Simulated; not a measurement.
# States layer by layer in In₂Se₂ monolayer

The density of states of In₂Se₂ monolayer, projected onto the atoms of each layer (LDA, 42 × 42 k-points in the plane). Symbols along the top name the layers, the dashed line is the valence edge. The brightest or darkest 1 % of values share one colour.

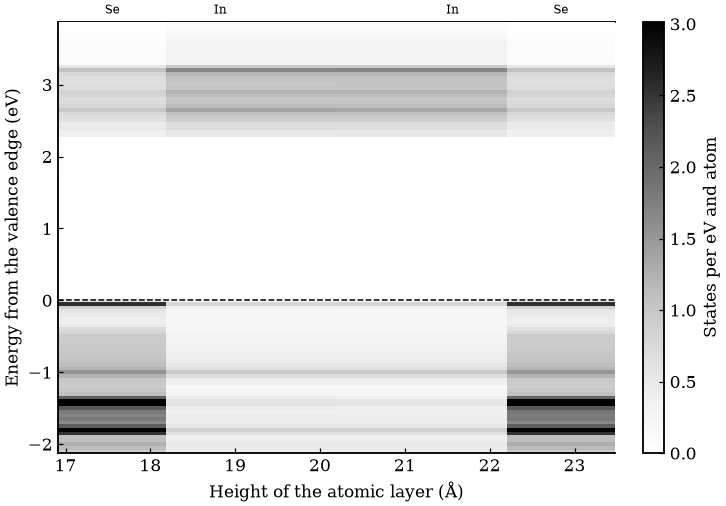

On this mesh of k-points the gap is 1.68 eV, and no layer has states in it. In the top 1 eV of the valence band the Se layers at 17.6 and 22.8 Å have the most states per atom (0.93 per eV), in the lowest 1 eV of the conduction band the In layers at 18.8 and 21.6 Å (0.34). Spin–orbit coupling is left out. Whether such a sheet can be made isn't tested here.

Unless a measurement is named, the values are calculated.

Run time: 2.3 min on 4 threads of Arm Neoverse V1, shared host (SCF, bands and DOS, LDA, InSe, 4 atoms, k-mesh 42×42×1, cutoff 420 eV).
